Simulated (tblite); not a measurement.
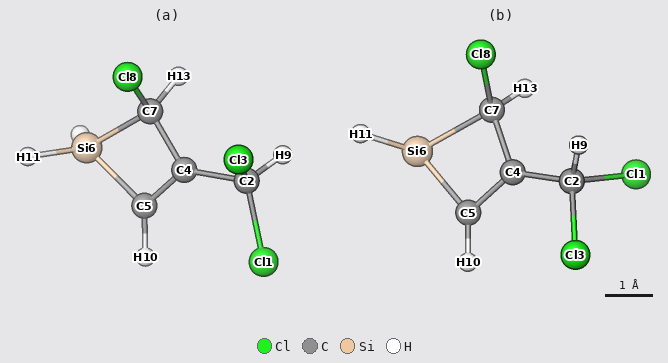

The structure of C4H5Cl3Si before (left) and after (right) a relaxation, at one scale.

The picture is a ball-and-stick view, seen at a tilt.

The calculation used tblite, GFN2-xTB geometry optimisation, gas phase. 

### Describe what moved and what it gained.

The atom that moves furthest after the best rigid fit is a Cl atom (2.21 Å). By element the largest moves are Cl 2.21 Å, H 1.69 Å, C 0.44 Å, Si 0.11 Å. Among the contacts that change: Cl–Cl 3.116 → 4.803 Å, C–Si 1.814 → 1.949 Å, C–Si 1.806 → 1.892 Å, C–C 1.525 → 1.480 Å. Among the angles between lasting bonds that change: Si–C–H 129.8° → 138.7°, C–C–C 97.5° → 105.4°, Cl–C–H 114.2° → 107.9°. Among other motions, torsion angles change about C–C by about 105°. The energy falls by 0.789 eV in 124 geometry steps. The run took 2.3 s on 1 thread of Intel(R) Xeon(R) Platinum 8259CL CPU @ 2.50GHz (shared host).
